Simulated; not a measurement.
```xyz
6
charge 1, multiplicity 1
Si   -1.0783    0.9724   -1.2241
C    -0.0336    0.1969   -0.1093
C     0.4721   -0.7437    0.6720
Cl   -0.1411   -2.2817    0.8701
H    -0.5922    2.3626   -1.4544
H     1.3730   -0.5064    1.2457
```

What structure does this define?

Formula C₂H₂ClSi⁺. The point group is Cs. All atoms lie on one plane. Coordination: 1 Si bent; 1 C bent; 1 C trigonal planar.

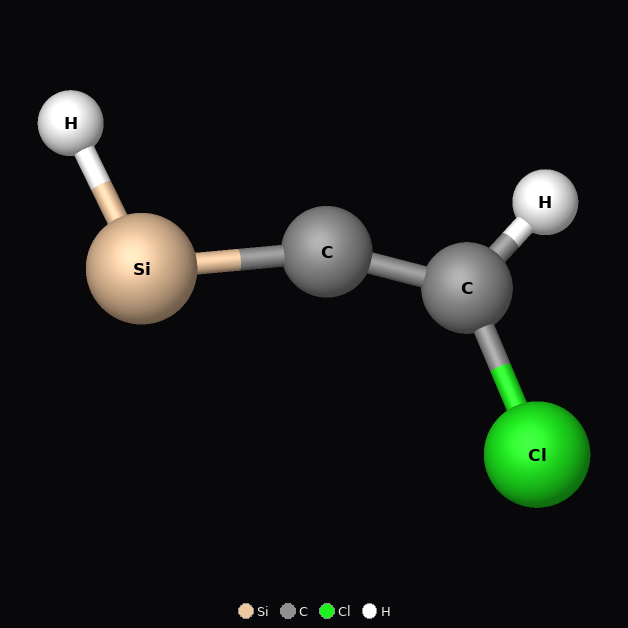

Simulated data, not a measurement (program: the program).

The r2SCAN-D4/def2-TZVPP run behind this (6 atoms in its input) took 4.6 s (wall time) on 2 threads of Arm Neoverse V1. The host was shared, so the time is rough. The program was a development build.
